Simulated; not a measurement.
## Run report: Si₂H₃F₂, geometry relaxation

The run: geometry relaxation of Si₂H₃F₂, multiplicity 2. Method and program: wB97X-V/def2-SVP, UKS.

Figures and captions count atoms from 1; the log counts them from 0 in places.

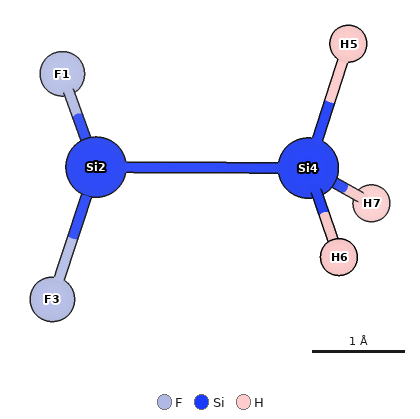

The starting structure (ball-and-stick view, seen at a tilt; atoms are numbered from 1 in the order of the input). Bond lengths as drawn: F–Si 1.59 Å, H–Si 1.49 Å and Si–Si 2.34 Å.

The input:
```yaml
basis:
  gaussian: {orbitals: def2-SVP}
crystal:
  periodic: [false, false, false]
  atoms:
    - {symbol: F, position_ang: [0.971900, -1.046400, 1.729500]}
    - {symbol: Si, position_ang: [1.061800, -0.320500, 0.314000]}
    - {symbol: F, position_ang: [1.618700, -1.392500, -0.725000]}
    - {symbol: Si, position_ang: [-1.075200, 0.372800, -0.346900]}
    - {symbol: H, position_ang: [-1.595200, 1.352300, 0.642900]}
    - {symbol: H, position_ang: [-0.983200, 1.025300, -1.679300]}
    - {symbol: H, position_ang: [-1.987700, -0.796800, -0.422700]}
relax: {}
magnetization: {spin_polarized: true, initial_magnetization: 1}
hamiltonian: {xc: {name: wB97X-V}}
```

Run on 1 thread of Arm Neoverse V2, 24 GiB of memory available, shared host.

Launch command:
```bash
dft run molecule.yaml --threads 1 --pin off --max-ram 3480MiB --events-out events.jsonl --progress --plain --runs-dir runs
```

Output:
```
The last accepted step is kept in runs//last_step.txt (removed where the run ends without a failure and the disk answers)
Functional definition: wB97X-V
  name "wB97X-V"
  parameter omega = 0.3/bohr
  parameter cx = 0.167
  parameter cx1 = 0.603
  parameter cx2 = 1.194
  parameter css0 = 0.556
  parameter css1 = -0.257
  parameter cos0 = 1.219
  parameter cos1 = -1.850
  parameter b = 6.0
  parameter c = 0.01
  exchange = spin_sum(e_x_unif_sr(omega)*poly(b97_u_x, 1 - cx, cx1, cx2)) + cx*exact_x_sr(omega) + exact_x_lr(omega)
  correlation = spin_sum(e_c_pw_same_spin*poly(b97_u_same, css0, css1))
      + integral(e_c_pw_opposite_spin*poly(b97_u_opposite, cos0, cos1)) + vv10(b, c)
785 factors; integrals over basis functions are off by at most 3.1e-4 eV
297 factors; integrals over basis functions are off by at most 4.4e-7 eV
mean field evaluation 1: about -21222.7334 eV, gradient 2.7e1 eV
mean field evaluation 2: about -21222.6938 eV, gradient 3.1e1 eV
mean field evaluation 4: about -21225.4783 eV, gradient 4.4e-1 eV
mean field evaluation 8: about -21225.4879 eV, gradient 1.7e-2 eV
mean field evaluation 16: about -21225.4879 eV, gradient 2.8e-5 eV
mean field -21225.48785991 eV, -780.0222916994 hartree, gradient 2.8e-5 eV, S^2 0.753319; 0 other end points of the search recorded, 0 dependent functions left out
the calculation of the forces begins
reference -21225.48785900 eV, -780.0222916658 hartree; 25, 24 occupied and 54, 55 virtual orbitals, 785 factors
relax step   1: F+E_penalty+E_count = -21225.48785991 eV  Δ(F+E_penalty+E_count) = +0.000e0 eV  max|allowed force component| = 1.617e0 eV/Å  Δτ_max = 0.0000 Å  (29 SCF iters, accepted)
these checks for a lower state are left out or cut short: starts, cluster_reference, orbital_swaps, neighbouring_geometries, increment
785 factors; integrals over basis functions are off by at most 3.6e-4 eV
297 factors; integrals over basis functions are off by at most 4.4e-7 eV
mean field -21225.49026838 eV, -780.0223802090 hartree, gradient 2.4e-5 eV, S^2 0.754710; 0 other end points of the search recorded, 0 dependent functions left out
the calculation of the forces begins
reference -21225.49026735 eV, -780.0223801709 hartree; 25, 24 occupied and 54, 55 virtual orbitals, 785 factors
relax step   2: F+E_penalty+E_count = -21225.49026838 eV  Δ(F+E_penalty+E_count) = -2.408e-3 eV  max|allowed force component| = 5.555e-1 eV/Å  Δτ_max = 0.1094 Å  (33 SCF iters, accepted)
these checks for a lower state are left out or cut short: starts, cluster_reference, orbital_swaps, neighbouring_geometries, increment
785 factors; integrals over basis functions are off by at most 3.3e-4 eV
297 factors; integrals over basis functions are off by at most 4.5e-7 eV
mean field -21225.51392741 eV, -780.0232496624 hartree, gradient 4.2e-5 eV, S^2 0.753502; 0 other end points of the search recorded, 0 dependent functions left out
the calculation of the forces begins
reference -21225.51392648 eV, -780.0232496280 hartree; 25, 24 occupied and 54, 55 virtual orbitals, 785 factors
relax step   3: F+E_penalty+E_count = -21225.51392741 eV  Δ(F+E_penalty+E_count) = -2.366e-2 eV  max|allowed force component| = 7.491e-1 eV/Å  Δτ_max = 0.1332 Å  (31 SCF iters, accepted)
these checks for a lower state are left out or cut short: starts, cluster_reference, orbital_swaps, neighbouring_geometries, increment
785 factors; integrals over basis functions are off by at most 3.3e-4 eV
297 factors; integrals over basis functions are off by at most 4.5e-7 eV
mean field evaluation 32: about -21225.5384 eV, gradient 5.3e-2 eV
mean field -21225.54331764 eV, -780.0243297333 hartree, gradient 8.7e-5 eV, S^2 0.753952; 0 other end points of the search recorded, 0 dependent functions left out
the calculation of the forces begins
reference -21225.54331667 eV, -780.0243296975 hartree; 25, 24 occupied and 54, 55 virtual orbitals, 785 factors
relax step   4: F+E_penalty+E_count = -21225.54331764 eV  Δ(F+E_penalty+E_count) = -2.939e-2 eV  max|allowed force component| = 1.157e-1 eV/Å  Δτ_max = 0.0422 Å  (29 SCF iters, accepted)
these checks for a lower state are left out or cut short: starts, cluster_reference, orbital_swaps, neighbouring_geometries, increment
785 factors; integrals over basis functions are off by at most 3.3e-4 eV
297 factors; integrals over basis functions are off by at most 4.5e-7 eV
mean field -21225.54429205 eV, -780.0243655420 hartree, gradient 1.3e-5 eV, S^2 0.753824; 0 other end points of the search recorded, 0 dependent functions left out
the calculation of the forces begins
reference -21225.54429108 eV, -780.0243655066 hartree; 25, 24 occupied and 54, 55 virtual orbitals, 785 factors
relax step   5: F+E_penalty+E_count = -21225.54429205 eV  Δ(F+E_penalty+E_count) = -9.744e-4 eV  max|allowed force component| = 3.791e-2 eV/Å  Δτ_max = 0.0093 Å  (27 SCF iters, accepted)
these checks for a lower state are left out or cut short: starts, cluster_reference, orbital_swaps, neighbouring_geometries, increment
785 factors; integrals over basis functions are off by at most 3.3e-4 eV
297 factors; integrals over basis functions are off by at most 4.5e-7 eV
mean field -21225.54453725 eV, -780.0243745530 hartree, gradient 7.2e-6 eV, S^2 0.753797; 0 other end points of the search recorded, 0 dependent functions left out
the calculation of the forces begins
reference -21225.54453629 eV, -780.0243745177 hartree; 25, 24 occupied and 54, 55 virtual orbitals, 785 factors
relax step   6: F+E_penalty+E_count = -21225.54453725 eV  Δ(F+E_penalty+E_count) = -2.452e-4 eV  max|allowed force component| = 1.306e-2 eV/Å  Δτ_max = 0.0101 Å  (27 SCF iters, accepted)
these checks for a lower state are left out or cut short: starts, cluster_reference, orbital_swaps, neighbouring_geometries, increment
785 factors; integrals over basis functions are off by at most 3.3e-4 eV
297 factors; integrals over basis functions are off by at most 4.5e-7 eV
mean field -21225.54456797 eV, -780.0243756821 hartree, gradient 1.7e-5 eV, S^2 0.753801; 0 other end points of the search recorded, 0 dependent functions left out
the calculation of the forces begins
reference -21225.54456701 eV, -780.0243756467 hartree; 25, 24 occupied and 54, 55 virtual orbitals, 785 factors
relax step   7: F+E_penalty+E_count = -21225.54456797 eV  Δ(F+E_penalty+E_count) = -3.072e-5 eV  max|allowed force component| = 4.394e-3 eV/Å  Δτ_max = 0.0041 Å  (25 SCF iters, accepted)
785 factors; integrals over basis functions are off by at most 3.3e-4 eV
297 factors; integrals over basis functions are off by at most 4.5e-7 eV
mean field evaluation 64: about -21225.5446 eV, gradient 4.5e-3 eV
```

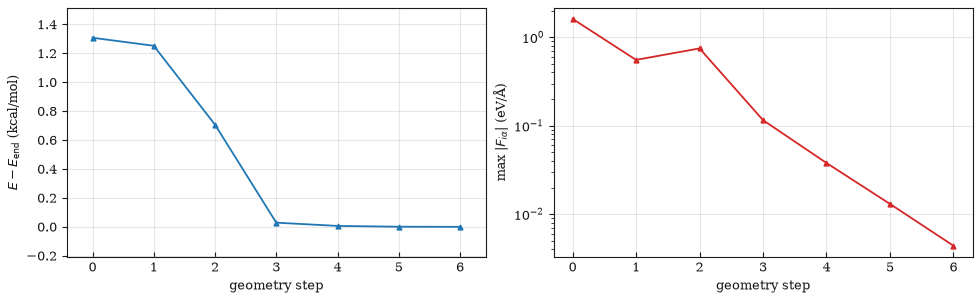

Progress of the relaxation, step by step (the first geometry is step 0 here and step 1 in the log).

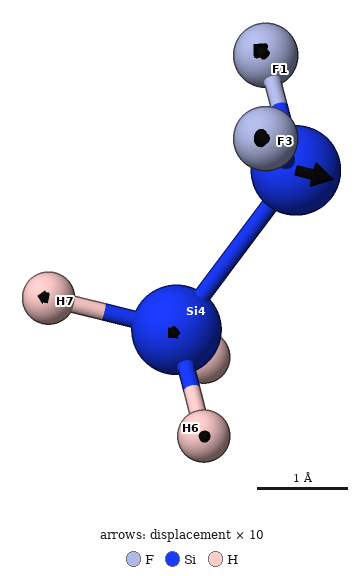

The starting structure with the displacements as black arrows, magnified 10 times (ball-and-stick view, seen at an oblique angle). The two geometries are laid on each other by the best rigid fit. The energy falls by 1.31 kcal/mol in 6 geometry steps. Largest force component: 1.6 eV/Å at the start, 0.0044 eV/Å at the end. Si2 moves most after the best rigid fit: 0.045 Å. By element the largest moves are Si 0.045 Å, F 0.022 Å, H 0.013 Å. Distances before and after: F1–Si2 1.593 → 1.629 Å, Si2–Si4 2.342 → 2.371 Å. (Atoms are counted from 1 in the order of the input.)

```
mean field -21225.54456797 eV, -780.0243756821 hartree, gradient 1.7e-5 eV, S^2 0.753801; 1 other end points of the search recorded, 0 dependent functions left out
the calculation of the forces begins
reference -21225.54456701 eV, -780.0243756467 hartree; 25, 24 occupied and 54, 55 virtual orbitals, 785 factors
Total energy: -21225.54456701 eV, -780.0243756467 hartree
Atom 0 at     0.961777    -1.058570     1.744023 Å, force    -0.000716     0.000629     0.001381 eV/Å
Atom 1 at     1.089348    -0.285458     0.316361 Å, force     0.001813    -0.002776     0.000864 eV/Å
Atom 2 at     1.616215    -1.408343    -0.738975 Å, force     0.000085     0.000196    -0.001659 eV/Å
Atom 3 at    -1.088067     0.374476    -0.350503 Å, force     0.001595     0.004394    -0.000197 eV/Å
Atom 4 at    -1.594202     1.354180     0.651749 Å, force    -0.001296    -0.000318    -0.000496 eV/Å
Atom 5 at    -0.977863     1.024646    -1.686781 Å, force    -0.001395    -0.000262    -0.000131 eV/Å
Atom 6 at    -1.996109    -0.806731    -0.423374 Å, force    -0.000086    -0.001863     0.000237 eV/Å
Dipole moment:    -0.176909     0.326832    -0.092667 e Å
```

Trajectory as extended XYZ (Å, eV, eV/Å), 7 frames, from step=1 to step=7:
```
7
Properties=species:S:1:pos:R:3:forces:R:3 step=1 energy=-21225.48786
F     0.9719   -1.0464    1.7295   -0.1302  -0.6554   1.0925
Si    1.0618   -0.3205    0.3140    0.0490   1.6173  -0.2171
F     1.6187   -1.3925   -0.7250    0.3695  -0.9216  -0.8052
Si   -1.0752    0.3728   -0.3469   -0.2391   0.0016  -0.0631
H    -1.5952    1.3523    0.6429    0.0189   0.0408   0.0832
H    -0.9832    1.0253   -1.6793    0.0596   0.0191  -0.0711
H    -1.9877   -0.7968   -0.4227   -0.1277  -0.1019  -0.0193
7
Properties=species:S:1:pos:R:3:forces:R:3 step=2 energy=-21225.49027
F     0.8873   -1.0313    1.7130    0.1730  -0.2256   0.4966
Si    1.1388   -0.2434    0.3234   -0.5555   0.1962  -0.1750
F     1.5380   -1.3794   -0.7560    0.3755  -0.3333  -0.2722
Si   -1.0594    0.3478   -0.3392    0.0160   0.3496  -0.0451
H    -1.5622    1.3246    0.6668   -0.0726   0.0364  -0.0215
H    -0.9447    0.9947   -1.6761   -0.0713   0.0357  -0.0266
H    -1.9867   -0.8188   -0.4193    0.1348  -0.0590   0.0438
7
Properties=species:S:1:pos:R:3:forces:R:3 step=3 energy=-21225.51393
F     1.0003   -1.0664    1.7742   -0.0781   0.3451  -0.7491
Si    1.0609   -0.2998    0.3108    0.5761  -0.7470   0.2579
F     1.6637   -1.4213   -0.7434   -0.4065   0.5204   0.4985
Si   -1.1006    0.3775   -0.3543   -0.1228  -0.0820  -0.0207
H    -1.6027    1.3609    0.6447    0.0347   0.0029   0.0362
H    -0.9883    1.0326   -1.6867    0.0481  -0.0042  -0.0142
H    -2.0222   -0.7894   -0.4328   -0.0515  -0.0353  -0.0086
7
Properties=species:S:1:pos:R:3:forces:R:3 step=4 energy=-21225.54332
F     0.9716   -1.0617    1.7436    0.0030   0.0131   0.0262
Si    1.0988   -0.2845    0.3187   -0.1157  -0.0186  -0.0279
F     1.6242   -1.4109   -0.7329    0.0162   0.0060  -0.0239
Si   -1.0909    0.3698   -0.3506    0.0357   0.0441   0.0032
H    -1.5966    1.3550    0.6480    0.0125  -0.0174   0.0033
H    -0.9817    1.0264   -1.6850    0.0114  -0.0167   0.0078
H    -2.0143   -0.7999   -0.4293    0.0369  -0.0105   0.0112
7
Properties=species:S:1:pos:R:3:forces:R:3 step=5 energy=-21225.54429
F     0.9696   -1.0594    1.7449   -0.0082   0.0009   0.0117
Si    1.0901   -0.2869    0.3168   -0.0095   0.0054  -0.0032
F     1.6234   -1.4089   -0.7357   -0.0014  -0.0027  -0.0140
Si   -1.0895    0.3720   -0.3505   -0.0315  -0.0215  -0.0053
H    -1.5943    1.3547    0.6491    0.0034  -0.0010   0.0131
H    -0.9792    1.0258   -1.6847    0.0092  -0.0041  -0.0091
H    -2.0091   -0.8030   -0.4273    0.0379   0.0229   0.0068
7
Properties=species:S:1:pos:R:3:forces:R:3 step=6 energy=-21225.54454
F     0.9645   -1.0586    1.7445   -0.0050  -0.0009   0.0037
Si    1.0885   -0.2863    0.3163    0.0064   0.0049   0.0010
F     1.6188   -1.4083   -0.7380   -0.0026  -0.0022  -0.0053
Si   -1.0891    0.3737   -0.3507    0.0040   0.0131  -0.0008
H    -1.5942    1.3541    0.6518    0.0013  -0.0031  -0.0027
H    -0.9778    1.0246   -1.6868   -0.0004  -0.0022   0.0037
H    -1.9996   -0.8050   -0.4245   -0.0036  -0.0095   0.0004
7
Properties=species:S:1:pos:R:3:forces:R:3 step=7 energy=-21225.54457
F     0.9618   -1.0586    1.7440   -0.0007   0.0006   0.0014
Si    1.0893   -0.2855    0.3164    0.0018  -0.0028   0.0009
F     1.6162   -1.4083   -0.7390    0.0001   0.0002  -0.0017
Si   -1.0881    0.3745   -0.3505    0.0016   0.0044  -0.0002
H    -1.5942    1.3542    0.6517   -0.0013  -0.0003  -0.0005
H    -0.9779    1.0246   -1.6868   -0.0014  -0.0003  -0.0001
H    -1.9961   -0.8067   -0.4234   -0.0001  -0.0019   0.0002
```

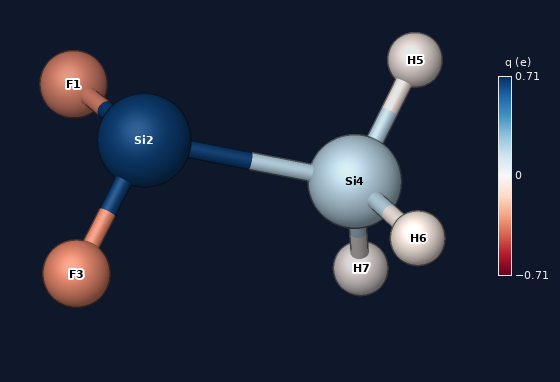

Mulliken charges, as the colour of each atom (ball-and-stick view, seen at a tilt; atoms are numbered from 1 in the order of the input). By element: F −0.34, Si +0.18 to +0.67 and H −0.06 to −0.05 e.

Results in brief:

| quantity | value |
| --- | --- |
| outcome | converged |
| total energy | −780.024376 hartree |
| basis functions | 79 |
| largest force | 0.005 eV/Å |
| ⟨S²⟩ | 0.754 |
| SCF solution under orbital rotations | stable |
| dipole moment | 1.84 D |
| wall time | 90 s |
| peak memory | 0.33 GiB |
